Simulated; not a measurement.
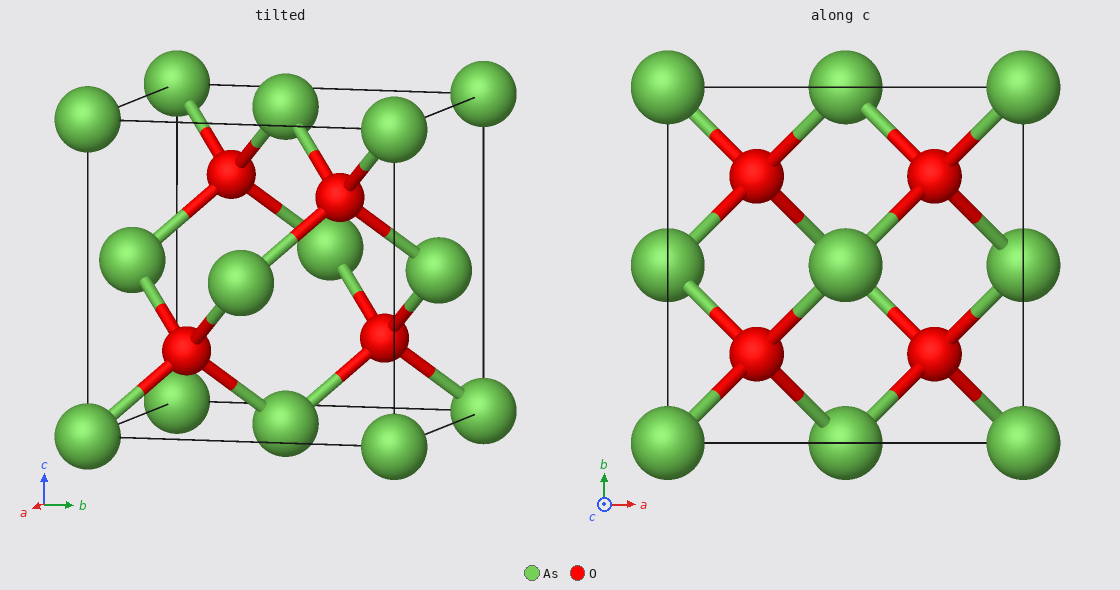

Crystal structure, ball-and-stick style, seen slightly off an axis and along the c axis. The edges of the conventional unit cell are marked. Cell: a = 5.09 Å, b = 5.09 Å, c = 5.09 Å, α = 90.00°, β = 90.00°, γ = 90.00°.

Origin of the cell: a structure type filled with these elements by a generator (whether the compound takes this form wasn't checked). Earlier steps of the study, as a rule a relaxation of our own, may have changed the cell and positions, so they can lie some per cent off the listed ones. It was the input of a calculation with the program.

**Caption:**

Composition: AsO. Symmetry: F-43m (No. 216), face-centred cubic lattice. In terms of structure types, this is zinc blende (sphalerite type). The cell has 8 atoms, namely 4 As, 4 O. Each As atom has four O in a tetrahedral arrangement at about 2.2 Å around it. The O atoms are each bonded to four As in a tetrahedral arrangement at about 2.2 Å. The bonds build a three-dimensional framework.

Level of theory and settings: DFT PBE, scalar-relativistic, plane waves, PAW, a kinetic-energy cutoff of 420 eV, k-points about 0.12 Å⁻¹ apart, Gaussian smearing of 0.1 eV, no spin polarisation.

**What does the calculation say: metal or gapped?**

A metal: bands cross the Fermi level.

**What charge does Bader's analysis assign to each element?**

As +1.01 e; O -1.01 e.

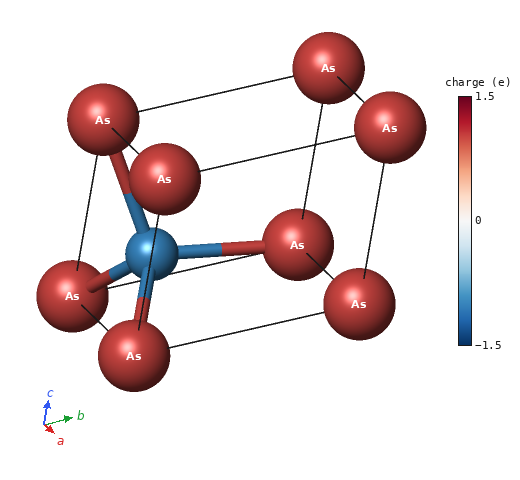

The atoms coloured by those charges. The run's cell of 2 atoms is drawn, so axes and origin can differ from the first picture.

**Does the calculation find this structure at rest?**

Yes. All forces vanish to within 0.01 eV/Å. The pressure is 0.0 GPa, close to zero.

Timing: the PBE single point behind this (2 atoms in its input) took 40 s on one thread of Intel Xeon at 2.7 GHz, with a peak memory of 0.43 GiB. Launch command: `dft run input.yaml --threads 1 --pin off --max-ram 2560MiB --backend cpu --events-out ev --progress --plain --runs-dir out`. The host was shared, so the time is rough. The program was a development build.
